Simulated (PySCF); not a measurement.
Input

```
{"job": {"kind": "nmr", "xc": "PBE0", "basis": "pcSseg-1"}, "charge": 0, "multiplicity": 1}
N      3.788555     1.372541    -1.741379
C      2.663379     1.291614    -1.520830
C      1.300319     1.159002    -1.220263
C      0.765616     1.951881    -0.022288
Si     0.777282     0.091555     0.294736
Si    -1.135801    -1.146845     0.088790
N     -2.444377    -0.198271     0.681502
N     -0.813701    -2.517922     1.092968
H      0.673670     1.148904    -2.104695
H     -0.162328     2.475398    -0.208115
H      1.494337     2.591671     0.456917
H      1.974824    -0.283384     1.051928
H     -1.569351    -1.482248    -1.277997
H     -2.350760     0.287840     1.557928
H     -3.389001    -0.531191     0.578345
H     -1.580662    -3.114393     1.360660
H      0.001003    -3.084121     0.921882
```

Launched as:

```sh
OMP_NUM_THREADS=1 python probes_run.py task.json out
```

Geometry: GFN2-xTB.

All numbers below come from PBE0/pcSseg-1, SCF density, gas phase, non-relativistic in PySCF.

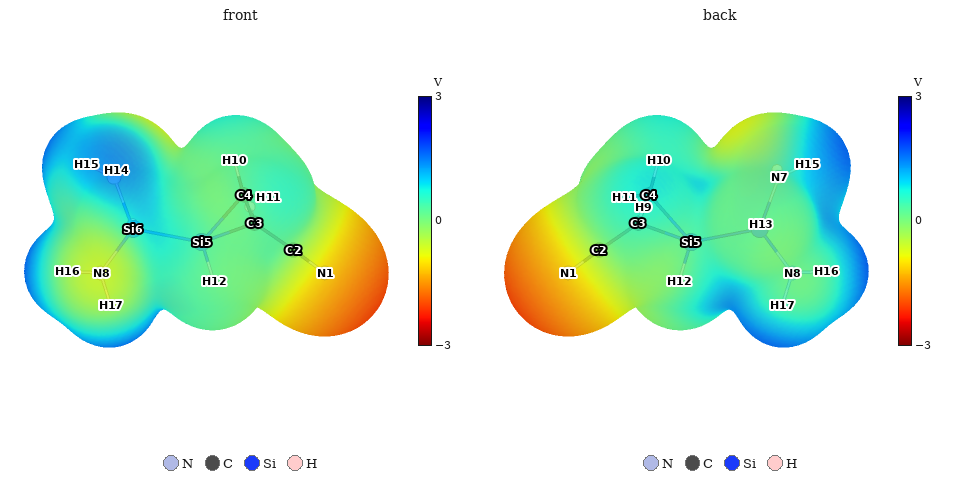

C$_{3}$H$_{9}$N$_{3}$Si$_{2}$. The molecular electrostatic potential painted on the density surface at 0.001 e/bohr³, seen from the front and from behind; the colour scale runs from red (negative) to blue (positive).

Question: Describe the electrostatic potential map.

Answer: The most negative region (about −2.0 V) lies over N1, the most positive (about +1.6 V) over H15, H16 and H17. N1 is a likely acceptor of a hydrogen bond.

Run time: the PBE0/pcSseg-1 NMR shielding run behind this (17 atoms in its input) took 71 s of wall time on one thread of Arm Neoverse N1, with a peak memory of 0.91 GiB. The host was shared with other jobs, which can slow a run.
